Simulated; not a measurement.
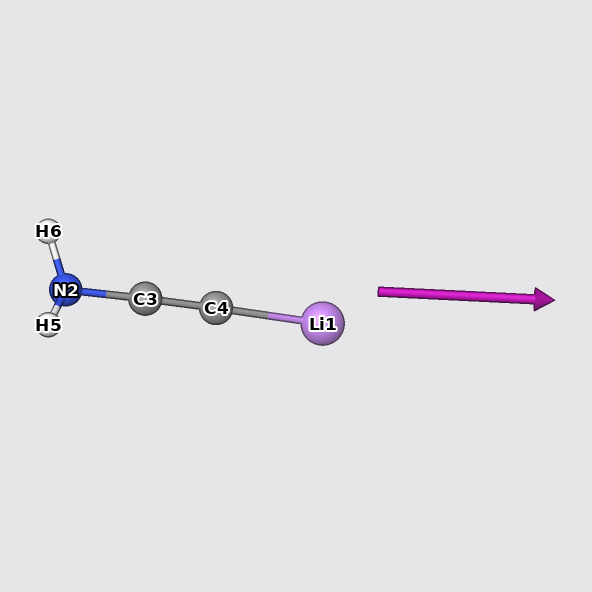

The arrow beside the molecule shows the direction of the dipole moment, from the negative to the positive end (its length means nothing). The computed structure is the end point of a PBE0-D4/def2-TZVP optimisation. No frequency run is at hand to confirm it as a minimum. Method: RKS PBE0-D4/def2-TZVP.

Q: How large is the dipole moment?

A: 4.51 D; it points from the side of H5, H6 to the side of Li1 (the outermost atoms at the two ends).

Timing: the PBE0-D4/def2-TZVP run behind this (6 atoms in its input) took 13 s of wall time on 2 threads of Arm Neoverse V2. The host was shared with other jobs. The program was a development build.
